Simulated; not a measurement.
**YHf: one candidate of a structure search**

Where does this trial cell of YHf go when cell and atoms are let free?

Method: DFT PBE, scalar-relativistic, plane waves, PAW.

## Step 1: The structure to begin with

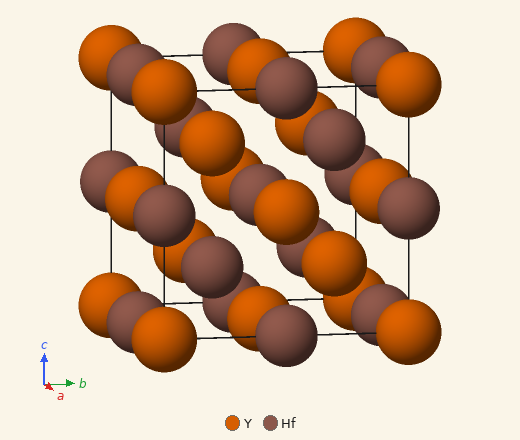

Start, viewed slightly off an axis; yttrium orange, hafnium brown. Atoms on the faces are drawn again on the opposite ones. The cell drawn here is the conventional one.

As a file:

```cif
data_structure
_symmetry_space_group_name_H-M 'P 1'
_symmetry_Int_Tables_number 1
_cell_length_a 4.9491
_cell_length_b 4.9491
_cell_length_c 4.9491
_cell_angle_alpha 60.000
_cell_angle_beta 60.000
_cell_angle_gamma 60.000
_cell_volume 85.72
loop_
_atom_site_label
_atom_site_type_symbol
_atom_site_fract_x
_atom_site_fract_y
_atom_site_fract_z
_atom_site_occupancy
Y1 Y 0.00000 0.00000 0.00000 1
Y2 Y 0.25000 0.25000 0.25000 1
Hf1 Hf 0.50000 0.50000 0.50000 1
Hf2 Hf 0.75000 0.75000 0.75000 1
```

The cell is invented: species swapped into a database cell of NaTl (Fd-3m, No. 227), with Hf on the Na sites and Y on the Tl sites. The dimensions are guesses.

## Step 2: The guess as it stands, on a coarse mesh

The input, input.yaml:

```yaml
crystal:
  lattice:
    - [0.0, 3.49955092, 3.49955092]
    - [3.49955092, 0.0, 3.49955092]
    - [3.49955092, 3.49955092, 0.0]
  atoms:
    - { symbol: "Y", position: [0.0, 0.0, 0.0] }
    - { symbol: "Y", position: [0.25, 0.25, 0.25] }
    - { symbol: Hf, position: [0.5, 0.5, 0.5] }
    - { symbol: Hf, position: [0.75, 0.75, 0.75] }
basis:
  ecutwfc: 420
kpoints:
  mp_grid: { grid: [4, 4, 4] }
hamiltonian:
  xc: pbe
scf:
  occupations: { method: gaussian, width: 0.1 }
  lower_state_search: "off"
output:
  forces: true
  stress: true
  eigenvalues: true
```

Started as:

```sh
$ dft run input.yaml --threads 1 --pin off --max-ram 2048MiB --backend cpu --events-out ev --progress --plain --runs-dir out
```

Output, shortened:

```text
Warning: RAYON_NUM_THREADS=1 ignored (pool sized by the plan → 1); use --threads N
[...]
Pseudopotentials: kind: paw
Pseudopotential: Y, paw, valence charge 11, recommended cutoff 420 eV (normal), Y.paw
Pseudopotential: Hf, paw, valence charge 26, recommended cutoff 420 eV (normal), Hf.paw
Functional definition: PBE
[...]
Crystal: 4 atoms, lattice volume = 85.717 Å³
Basis set: ecut = 420 eV, 1687 PW (Γ), exchange–correlation on 72×72×72 points (8 copies of the dense FFT grid, shifted against one another)
Bands: 45, of which v1, the nominal top of the filled ones, is band 37 counted from 1 (36 counted from 0)
Symmetry: 48 space group operations
Space group: Fd-3m (ITA 227), of the structure as read, at distance tolerance 4.4e-5 Å
k-points: 8 of 64
[...]
SCF iter   1: F=—  HF=-39137.818671 eV  |F-HF|=—  |Δ(HF+E_count)|=         —  Δρ=4.88e-3  dr2=1.26e-2  ethr=1.77e-3  ⟨swp⟩=5.0  Hψ=1136  notcnv=0
[...]
SCF iter   7: F=-39137.815353 eV  HF=-39137.815353 eV  |F-HF|=6.74e-9  |Δ(HF+E_count)|=   6.28e-8  Δρ=2.70e-6  dr2=4.89e-9  ethr=6.15e-11  ⟨swp⟩=4.0  Hψ=1180  notcnv=0
[...]
SCF converged after 7 iterations
Free energy (F): -39137.815353 eV
[...]
E sigma→0 (E₀):  -39137.797590 eV
Entropy (-TS):   -0.035526 eV (-8.882 meV/atom)
Fermi energy:    17.858961 eV
[...]
--- Forces (eV/Å), atoms counted from 1 ---
  atom   1  Y      0.00000000     0.00000000    -0.00000000
  atom   2  Y      0.00000000    -0.00000000    -0.00000000
  atom   3  Hf     0.00000000     0.00000000    -0.00000000
  atom   4  Hf     0.00000000    -0.00000000     0.00000000
[...]
--- Stress (GPa, compression-positive) ---
       17.780047       0.000000      -0.000000
        0.000000      17.780047      -0.000000
        0.000000      -0.000000      17.780047
  P = ⅓ Tr σ = 17.7800 GPa (177.800 kbar)
--- Band table (eV; the first three rows and the last of 8) ---
[...]
```

It took 2 s on 1 thread of Arm Neoverse V2, shared host; peak memory 0.35 GiB.

The probe gives pressure 17.8 GPa, largest force 0.00 eV/Å, gap on this mesh none (metal). A cheap, loose relaxation comes first.

## Step 3: Rough relaxation on the coarse mesh

input.yaml: that of step 2 with these lines changed.

```diff
@@ -23 +23,6 @@
   eigenvalues: true
+relax:
+  adjacent_minimum: "off"
+  f_tol: 0.04
+  max_steps: 70
+  cell: { stress_tol: 0.4 }
```

Started as:

```sh
$ dft run input.yaml --threads 1 --pin off --max-ram 2048MiB --backend cpu --events-out ev --progress --plain --runs-dir out
```

Output:

```text
Warning: RAYON_NUM_THREADS=1 ignored (pool sized by the plan → 1); use --threads N
Engine: dft, aarch64-unknown-linux-gnu
[... 4 set-up lines as earlier in the session ...]
  parameter kappa = 0.804
  parameter beta = 0.06672455060314922
  exchange = pbe_x(kappa = kappa, mu = beta*pi^2/3)
  correlation = pbe_c(beta = beta)
Crystal: 4 atoms, lattice volume = 85.717 Å³
Basis set: ecut = 420 eV, 1687 PW (Γ), exchange–correlation on 72×72×72 points (8 copies of the dense FFT grid, shifted against one another)
Bands: 45, of which v1, the nominal top of the filled ones, is band 37 counted from 1 (36 counted from 0)
[... 2 set-up lines as earlier in the session ...]
k-points: 8 of 64
Non-local potential: Y, projectors of the file, l = 0: 3, l = 1: 2, l = 2: 2, l = 3: 1
Non-local potential: Hf, projectors of the file, l = 0: 3, l = 1: 2, l = 2: 2, l = 3: 3
PAW form: soft (Blöchl's): semilocal exchange-correlation on the pseudo side does not see the compensation charge
PAW one-centre angular grid: Y, 590 points (default); XC on 64 Gauss nodes
PAW one-centre angular grid: Hf, 590 points (default); XC on 64 Gauss nodes
Initial density: superposition of atomic densities (neutral atoms: chi_scale 0, normalization atom), corrected by the library's trained network
Initial wavefunctions: pseudopotential atomic-orbital guess
Functional: x = pbe(κ = 0.804, μ = 0.2195149727645171), c = pbe(β = 0.06672455060314922)
SCF iter   1: F=—  HF=-39137.818672 eV  |F-HF|=—  |Δ(HF+E_count)|=         —  Δρ=4.88e-3  dr2=1.26e-2  ethr=1.77e-3  ⟨swp⟩=5.0  Hψ=1136  notcnv=0
preconditioner: auto → Kerker (q_TF=auto, 2.662 Å⁻¹)  [metal: Δε(μ)=0.039 eV  Ē_g=16.481 eV  σ=0.100 eV  W_gap=0.21  n_scr=26 (ndim 8)  ℏωp=32.6 eV  f_vac=0.000  D(μ)=6.96/eV (n_scr^D=64)]
SCF iter   2: F=—  HF=-39137.816744 eV  |F-HF|=—  |Δ(HF+E_count)|=   1.93e-3  Δρ=2.94e-3  dr2=5.19e-3  ethr=1.71e-5  ⟨swp⟩=2.0  Hψ=447  notcnv=0
SCF iter   3: F=—  HF=-39137.815678 eV  |F-HF|=—  |Δ(HF+E_count)|=   1.07e-3  Δρ=5.64e-4  dr2=3.09e-4  ethr=7.02e-6  ⟨swp⟩=2.0  Hψ=508  notcnv=0
SCF iter   4: F=—  HF=-39137.815349 eV  |F-HF|=—  |Δ(HF+E_count)|=   3.29e-4  Δρ=3.36e-4  dr2=6.08e-5  ethr=4.18e-7  ⟨swp⟩=2.0  Hψ=649  notcnv=0
SCF iter   5: F=—  HF=-39137.815353 eV  |F-HF|=—  |Δ(HF+E_count)|=   4.34e-6  Δρ=7.28e-5  dr2=2.53e-6  ethr=8.21e-8  ⟨swp⟩=2.9  Hψ=624  notcnv=0
SCF iter   6: F=—  HF=-39137.815353 eV  |F-HF|=—  |Δ(HF+E_count)|=   6.83e-7  Δρ=8.38e-6  dr2=4.56e-8  ethr=1.35e-10  ⟨swp⟩=6.2  Hψ=1679  notcnv=0
SCF iter   7: F=-39137.815353 eV  HF=-39137.815353 eV  |F-HF|=6.77e-9  |Δ(HF+E_count)|=   6.32e-8  Δρ=2.71e-6  dr2=4.91e-9  ethr=6.17e-11  ⟨swp⟩=4.0  Hψ=1180  notcnv=0
SCF 1 converged in 7 iterations: F = -39137.815353 eV  dr2 = 4.91e-9
relax step   1: F+E_penalty+E_count = -39137.81535276 eV  Δ(F+E_penalty+E_count) = +0.000e0 eV  max|allowed force component| = 5.204e-18 eV/Å  Δτ_max = 0.0000 Å  P = +17.780 GPa  Ω = 85.717 Å³  (7 SCF iters, dr2 threshold 1.00e-7 eV, accepted)
Crystal: 4 atoms, lattice volume = 98.874 Å³
Basis set: ecut = 420 eV, 1917 PW (Γ), exchange–correlation on 72×72×72 points (8 copies of the dense FFT grid, shifted against one another)
Initial density: handed on by an earlier stage of this run
Initial wavefunctions: those handed on with the density
iter 1 solved again at ethr=1.35e-5 eV; its pass at ethr=3.10e-3 eV (dr2=9.98e-3 eV) is discarded
SCF iter   1: F=—  HF=-39138.685561 eV  |F-HF|=—  |Δ(HF+E_count)|=         —  Δρ=4.51e-3  dr2=1.04e-2  ethr=1.35e-5  ⟨swp⟩=2.0  Hψ=2257  notcnv=0
preconditioner: auto → Kerker (q_TF=auto, 2.600 Å⁻¹)  [metal: Δε(μ)=0.041 eV  Ē_g=13.154 eV  σ=0.100 eV  W_gap=0.23  n_scr=26 (ndim 8)  ℏωp=27.4 eV  f_vac=0.000  D(μ)=10.24/eV (n_scr^D=136)]
SCF iter   2: F=—  HF=-39138.682070 eV  |F-HF|=—  |Δ(HF+E_count)|=   3.49e-3  Δρ=2.03e-3  dr2=2.07e-3  ethr=1.35e-5  ⟨swp⟩=2.0  Hψ=652  notcnv=0
SCF iter   3: F=—  HF=-39138.681666 eV  |F-HF|=—  |Δ(HF+E_count)|=   4.04e-4  Δρ=8.87e-4  dr2=3.84e-4  ethr=2.80e-6  ⟨swp⟩=2.0  Hψ=610  notcnv=0
SCF iter   4: F=—  HF=-39138.681734 eV  |F-HF|=—  |Δ(HF+E_count)|=   6.74e-5  Δρ=2.98e-4  dr2=6.81e-5  ethr=5.19e-7  ⟨swp⟩=2.0  Hψ=663  notcnv=0
SCF iter   5: F=—  HF=-39138.681746 eV  |F-HF|=—  |Δ(HF+E_count)|=   1.26e-5  Δρ=4.96e-5  dr2=2.30e-6  ethr=9.20e-8  ⟨swp⟩=2.0  Hψ=656  notcnv=0
SCF iter   6: F=-39138.681747 eV  HF=-39138.681747 eV  |F-HF|=2.22e-7  |Δ(HF+E_count)|=   7.77e-7  Δρ=1.66e-5  dr2=3.30e-7  ethr=5.41e-10  ⟨swp⟩=7.2  Hψ=1848  notcnv=0
SCF 2 converged in 6 iterations: F = -39138.681747 eV  dr2 = 3.30e-7
relax step   2: F+E_penalty+E_count = -39138.68174674 eV  Δ(F+E_penalty+E_count) = -8.664e-1 eV  max|allowed force component| = 1.503e-17 eV/Å  Δτ_max = 0.0000 Å  P = +4.376 GPa  Ω = 98.874 Å³  energy of the carried Pulay correction = -1.529e-3 eV  (6 SCF iters, dr2 threshold 4.00e-7 eV, accepted)
Crystal: 4 atoms, lattice volume = 104.080 Å³
Basis set: ecut = 420 eV, 2085 PW (Γ), exchange–correlation on 72×72×72 points (8 copies of the dense FFT grid, shifted against one another)
iter 1 solved again at ethr=1.70e-6 eV; its pass at ethr=3.10e-3 eV (dr2=1.26e-3 eV) is discarded
SCF iter   1: F=—  HF=-39138.760940 eV  |F-HF|=—  |Δ(HF+E_count)|=         —  Δρ=1.35e-3  dr2=1.57e-3  ethr=1.70e-6  ⟨swp⟩=2.0  Hψ=2023  notcnv=0
preconditioner: auto → Kerker (q_TF=auto, 2.578 Å⁻¹)  [metal: Δε(μ)=0.026 eV  Ē_g=13.059 eV  σ=0.100 eV  W_gap=0.15  n_scr=26 (ndim 8)  ℏωp=26.7 eV  f_vac=0.000  D(μ)=11.86/eV (n_scr^D=168)]
SCF iter   2: F=—  HF=-39138.760662 eV  |F-HF|=—  |Δ(HF+E_count)|=   2.78e-4  Δρ=6.60e-4  dr2=3.48e-4  ethr=1.70e-6  ⟨swp⟩=2.9  Hψ=660  notcnv=0
SCF iter   3: F=—  HF=-39138.760634 eV  |F-HF|=—  |Δ(HF+E_count)|=   2.80e-5  Δρ=2.08e-4  dr2=3.54e-5  ethr=4.70e-7  ⟨swp⟩=2.0  Hψ=601  notcnv=0
SCF iter   4: F=—  HF=-39138.760627 eV  |F-HF|=—  |Δ(HF+E_count)|=   7.52e-6  Δρ=1.06e-4  dr2=1.25e-5  ethr=4.78e-8  ⟨swp⟩=2.0  Hψ=661  notcnv=0
SCF iter   5: F=—  HF=-39138.760625 eV  |F-HF|=—  |Δ(HF+E_count)|=   2.15e-6  Δρ=1.96e-5  dr2=3.44e-7  ethr=1.69e-8  ⟨swp⟩=2.0  Hψ=661  notcnv=0
SCF iter   6: F=-39138.760625 eV  HF=-39138.760625 eV  |F-HF|=9.73e-8  |Δ(HF+E_count)|=   2.05e-7  Δρ=5.83e-6  dr2=5.18e-8  ethr=4.65e-10  ⟨swp⟩=6.4  Hψ=1525  notcnv=0
SCF 3 converged in 6 iterations: F = -39138.760625 eV  dr2 = 5.18e-8
relax step   3: F+E_penalty+E_count = -39138.76062486 eV  Δ(F+E_penalty+E_count) = -7.888e-2 eV  max|allowed force component| = 1.879e-17 eV/Å  Δτ_max = 0.0000 Å  P = +0.641 GPa  Ω = 104.080 Å³  energy of the carried Pulay correction = -2.076e-3 eV  (6 SCF iters, dr2 threshold 4.00e-7 eV, accepted)
Crystal: 4 atoms, lattice volume = 105.029 Å³
iter 1 solved again at ethr=8.82e-8 eV; its pass at ethr=3.10e-3 eV (dr2=6.53e-5 eV) is discarded
SCF iter   1: F=—  HF=-39138.762541 eV  |F-HF|=—  |Δ(HF+E_count)|=         —  Δρ=2.34e-4  dr2=5.09e-5  ethr=8.82e-8  ⟨swp⟩=3.0  Hψ=1980  notcnv=0
preconditioner: auto → Kerker (q_TF=auto, 2.574 Å⁻¹)  [metal: Δε(μ)=0.018 eV  Ē_g=13.042 eV  σ=0.100 eV  W_gap=0.10  n_scr=26 (ndim 8)  ℏωp=26.6 eV  f_vac=0.000  D(μ)=12.25/eV (n_scr^D=168)]
SCF iter   2: F=—  HF=-39138.762537 eV  |F-HF|=—  |Δ(HF+E_count)|=   3.66e-6  Δρ=1.24e-4  dr2=1.38e-5  ethr=6.88e-8  ⟨swp⟩=1.4  Hψ=440  notcnv=0
SCF iter   3: F=—  HF=-39138.762537 eV  |F-HF|=—  |Δ(HF+E_count)|=   2.91e-7  Δρ=2.63e-5  dr2=6.18e-7  ethr=1.87e-8  ⟨swp⟩=2.0  Hψ=645  notcnv=0
SCF iter   4: F=—  HF=-39138.762536 eV  |F-HF|=—  |Δ(HF+E_count)|=   7.29e-7  Δρ=2.24e-5  dr2=6.03e-7  ethr=8.35e-10  ⟨swp⟩=3.8  Hψ=814  notcnv=0
iter 5 did not close the SCF: its close was put off for the readings that it lacked (scf_convergence_deferred on its scf_iter line)
SCF iter   5: F=-39138.762536 eV  HF=-39138.762536 eV  |F-HF|=4.15e-8  |Δ(HF+E_count)|=   1.26e-7  Δρ=9.89e-6  dr2=1.11e-7  ethr=8.15e-10  ⟨swp⟩=2.0  Hψ=622  notcnv=0
SCF iter   6: F=-39138.762536 eV  HF=-39138.762536 eV  |F-HF|=1.02e-8  |Δ(HF+E_count)|=   1.47e-8  Δρ=2.58e-6  dr2=4.97e-9  ethr=1.50e-10  ⟨swp⟩=2.9  Hψ=1310  notcnv=0
SCF 4 converged in 6 iterations: F = -39138.762536 eV  dr2 = 4.97e-9
relax step   4: F+E_penalty+E_count = -39138.76253622 eV  Δ(F+E_penalty+E_count) = -1.911e-3 eV  max|allowed force component| = 1.561e-17 eV/Å  Δτ_max = 0.0000 Å  P = +0.041 GPa  Ω = 105.029 Å³  energy of the carried Pulay correction = -2.173e-3 eV  (6 SCF iters, dr2 threshold 4.00e-7 eV, accepted)
Initial wavefunctions: pseudopotential atomic-orbital guess (no wavefunctions were taken with the density)
iter 1 solved again at ethr=2.85e-8 eV; its pass at ethr=3.10e-3 eV (dr2=2.11e-5 eV) is discarded
SCF iter   1: F=—  HF=-39138.764845 eV  |F-HF|=—  |Δ(HF+E_count)|=         —  Δρ=2.09e-4  dr2=6.68e-6  ethr=2.85e-8  ⟨swp⟩=4.1  Hψ=2286  notcnv=0
preconditioner: auto → Kerker (q_TF=auto, 2.574 Å⁻¹)  [metal: Δε(μ)=0.017 eV  Ē_g=13.039 eV  σ=0.100 eV  W_gap=0.09  n_scr=26 (ndim 8)  ℏωp=26.6 eV  f_vac=0.000  D(μ)=12.26/eV (n_scr^D=168)]
SCF iter   2: F=—  HF=-39138.764858 eV  |F-HF|=—  |Δ(HF+E_count)|=   1.32e-5  Δρ=1.20e-4  dr2=3.03e-6  ethr=9.02e-9  ⟨swp⟩=2.0  Hψ=524  notcnv=0
SCF iter   3: F=—  HF=-39138.764859 eV  |F-HF|=—  |Δ(HF+E_count)|=   1.34e-6  Δρ=3.18e-5  dr2=1.67e-7  ethr=4.09e-9  ⟨swp⟩=2.1  Hψ=611  notcnv=0
SCF iter   4: F=—  HF=-39138.764859 eV  |F-HF|=—  |Δ(HF+E_count)|=   9.19e-8  Δρ=4.28e-6  dr2=2.29e-8  ethr=2.25e-10  ⟨swp⟩=2.1  Hψ=689  notcnv=0
iter 5 did not close the SCF: its close was put off for the readings that it lacked (scf_convergence_deferred on its scf_iter line)
SCF iter   5: F=-39138.764859 eV  HF=-39138.764859 eV  |F-HF|=2.18e-10  |Δ(HF+E_count)|=   1.23e-8  Δρ=1.66e-6  dr2=1.95e-9  ethr=3.10e-11  ⟨swp⟩=2.0  Hψ=661  notcnv=0
SCF iter   6: F=-39138.764859 eV  HF=-39138.764859 eV  |F-HF|=6.55e-11  |Δ(HF+E_count)|=  6.40e-10  Δρ=2.28e-7  dr2=5.76e-11  ethr=2.63e-12  ⟨swp⟩=3.1  Hψ=1461  notcnv=0
SCF 5 converged in 6 iterations: F = -39138.764859 eV  dr2 = 5.76e-11
relax step   5: F+E_penalty+E_count = -39138.76485906 eV  Δ(F+E_penalty+E_count) = -2.323e-3 eV  max|allowed force component| = 1.359e-17 eV/Å  Δτ_max = 0.0000 Å  P = +0.061 GPa  Ω = 105.029 Å³  stress off target by 6.14e-2 GPa  SCF on the basis re-selected at this cell (its energy is not comparable with the rows above)  (6 SCF iters)
basis re-selected at this cell: Δ(F+E_penalty+E_count) = -2.323e-3 eV, ΔP = +0.020 GPa vs the last step (what re-selecting the basis moved, of the pressure what is left beyond the Pulay correction that the steps carried, after the strain that the cell walked since its last selection, with what the two solves' SCF thresholds leave and, on support functions, any second-order correction that the steps lacked; it is no measure of the basis error at this ecutwfc). This SCF's stress stands 6.14e-2 GPa from its target on what of the cell is left free (relax.cell.stress_tol is 4.00e-1 GPa) and its largest allowed force component is 1.36e-17 eV/Å (relax.f_tol is 4.00e-2 eV/Å): within both
SCF converged after 6 iterations
Free energy (F): -39138.764859 eV
Harris-Foulkes:  -39138.764859 eV  (|F-HF|=6.55e-11)
Internal energy: -39138.703558 eV  (E = F + TS)
E sigma→0 (E₀):  -39138.734209 eV
Entropy (-TS):   -0.061301 eV (-15.325 meV/atom)
Fermi energy:    14.344821 eV
--- Per-component energies (eV) ---
  E_band       = -343.201525
  E_kinetic    = 1460.136734
  E_local      = -13622.867444  (includes V_loc(G=0)·N_el)
  E_nonlocal   = -2388.816131
  E_hartree    = 6198.826693
  E_xc         = -946.285118
  E_vxc        = -929.845394  (∫ρ·V_xc dr)
  E_paw        = -19504.974011  (= ΣΔE_a)
  E_vpaw       = 2740.536490  (= ΣTr[D̂ρ^β])
  E_aug_tail   = 0.000004  (compensation charges beyond the density's cutoff)
  E_ewald      = -10334.724285
  E_smearing   = -0.061301  (= −TS)
  E_closure    = 0.000000  (closes the sum)
  Σ components = -39138.764859   (vs F -39138.764859, Δ=0.00e0)
--- Forces (eV/Å), atoms counted from 1 ---
  atom   1  Y     -0.00000000    -0.00000000     0.00000000
  atom   2  Y      0.00000000     0.00000000     0.00000000
  atom   3  Hf    -0.00000000    -0.00000000     0.00000000
  atom   4  Hf     0.00000000     0.00000000     0.00000000
  max |Σ_I F_I| component: 1.04e-17 eV/Å
--- Stress (GPa, compression-positive) ---
        0.061381       0.000000       0.000000
        0.000000       0.061381       0.000000
        0.000000       0.000000       0.061381
  P = ⅓ Tr σ = 0.0614 GPa (0.614 kbar)
--- Band table (eV; the first three rows and the last of 8) ---
  k-point 0: bands = ["-47.5529", "-47.5238", "-27.9115", "-27.7662", "-16.2738", "-16.2738", "-16.2738", "-16.1037", "-16.1037", "-16.1037", "-8.1033", "-8.1033", "-8.1033", "-7.7308", "-7.7308", "-7.7308", "2.4515", "2.4613", "2.4613", "2.4613", "2.4673", "2.4673", "2.4673", "2.4794", "2.4794", "2.4794", "2.4864", "2.4864", "2.4864", "2.4892", "8.4170", "12.2695", "12.2695", "13.9293", "13.9293", "13.9293", "13.9641", "13.9641", "13.9641", "15.9967", "15.9967", "15.9967", "18.1452", "18.1452", "19.2254"]
  k-point 1: bands = ["-47.5499", "-47.5269", "-27.8966", "-27.7816", "-16.2837", "-16.2837", "-16.2712", "-16.1060", "-16.0941", "-16.0941", "-8.1255", "-8.1255", "-8.1027", "-7.7375", "-7.7069", "-7.7069", "2.4541", "2.4616", "2.4618", "2.4618", "2.4661", "2.4691", "2.4691", "2.4772", "2.4772", "2.4790", "2.4850", "2.4850", "2.4862", "2.4877", "9.1248", "12.7017", "12.7017", "13.0733", "13.2847", "13.8992", "13.8992", "14.0728", "14.0728", "15.5260", "15.5260", "16.7484", "16.8868", "17.9671", "17.9671"]
  k-point 2: bands = ["-47.5456", "-47.5311", "-27.8759", "-27.8029", "-16.2926", "-16.2926", "-16.2662", "-16.1108", "-16.0854", "-16.0854", "-8.1455", "-8.1455", "-8.1094", "-7.7362", "-7.6853", "-7.6853", "2.4570", "2.4618", "2.4645", "2.4645", "2.4659", "2.4669", "2.4669", "2.4774", "2.4794", "2.4794", "2.4811", "2.4811", "2.4859", "2.4860", "10.5765", "11.3081", "13.5500", "13.5500", "13.6687", "13.6687", "13.7013", "14.3396", "14.3396", "14.3597", "14.6212", "14.6212", "18.1001", "18.1001", "18.3714"]
  k-point 7: bands = ["-47.5384", "-47.5384", "-27.8396", "-27.8396", "-16.3099", "-16.3099", "-16.1913", "-16.1913", "-16.0662", "-16.0662", "-8.1909", "-8.1909", "-7.9165", "-7.9165", "-7.6429", "-7.6429", "2.4602", "2.4602", "2.4647", "2.4647", "2.4680", "2.4680", "2.4729", "2.4729", "2.4771", "2.4771", "2.4805", "2.4805", "2.4851", "2.4851", "11.3030", "11.3030", "12.2518", "12.2518", "14.3251", "14.3251", "14.4448", "14.4448", "14.7344", "14.7344", "15.0449", "15.0449", "17.2079", "17.2079", "17.3290"]
--- Relaxed structure (4 steps of the walk, 4 accepted, 1 SCFs on fresh bases) ---
  F+E_penalty+E_count = -39138.76485906 eV   max|allowed force component| = 1.359e-17 eV/Å   (the final SCF, on the basis selected at the relaxed cell)
  cell:  # Å, volume = 105.0292 Å³
    - [-1.2399070343329329e-33, 3.744782832115429, 3.744782832115429]
    - [3.744782832115429, -1.2290097054735173e-33, 3.744782832115429]
    - [3.744782832115429, 3.744782832115429, -6.3508040288912505e-34]
  atoms:
    - { symbol: Y, position: [-3.7705740596654775e-35, 4.917331973880164e-34, -7.898096394132398e-35] }
    - { symbol: Y, position: [0.25, 0.25, 0.25] }
    - { symbol: Hf, position: [0.5, 0.5, 0.5] }
    - { symbol: Hf, position: [0.75, 0.75, 0.75] }
```

Run time: 11 s. Hardware: 1 thread of Arm Neoverse V2, shared host; peak memory 0.37 GiB.

Relaxation path:

| step | E - E(step 1) (eV/cell) | largest force component (eV/Å) | pressure (GPa) | volume (Å³) |
| --- | --- | --- | --- | --- |
| 1 | 0.0000 | 0.0000 | 17.78 | 85.72 |
| 2 | -0.8664 | 0.0000 | 4.38 | 98.87 |
| 3 | -0.9453 | 0.0000 | 0.64 | 104.08 |
| 4 | -0.9472 | 0.0000 | 0.04 | 105.03 |
| 5 | -0.9495 | 0.0000 | 0.06 | 105.03 |

Step 1 is the start. Step 5 repeats the geometry before it on a plane-wave basis chosen anew for that cell, so its energy need not be comparable with the rows above.

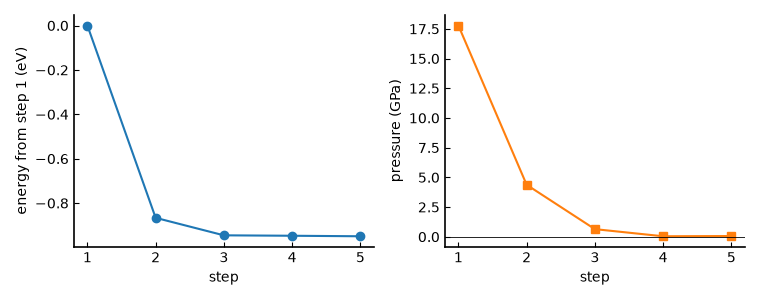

Energy and pressure along the relaxation.

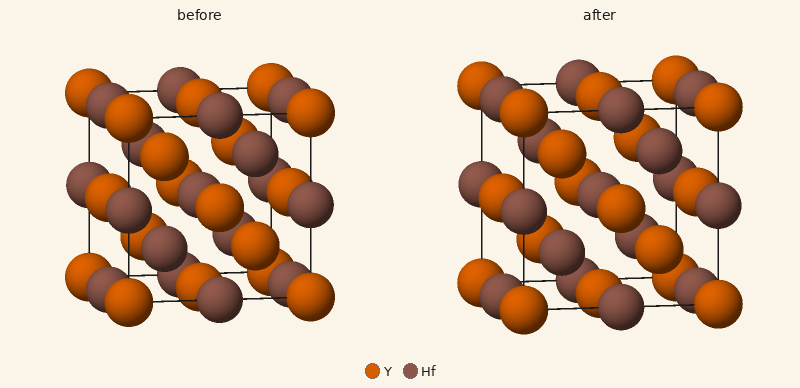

The structure before (left) and after (right) the relaxation, drawn at the same scale.

Lengths and angles in the start's conventional setting:

|  | before | after | change |
| --- | --- | --- | --- |
| a (Å) | 6.999 | 7.490 | +7.0 % |
| b (Å) | 6.999 | 7.490 | +7.0 % |
| c (Å) | 6.999 | 7.490 | +7.0 % |
| volume (Å³/atom) | 21.43 | 26.26 | +22.5 % |
| shortest distance (Å) | 3.031 | 3.243 | +7.0 % |
| space group (0.01 Å) | Fd-3m | Fd-3m | same |

Forces and stress were held to the start's 48 operations: a distortion of lower symmetry was not tested.

(Continued in part 2 of 2.)
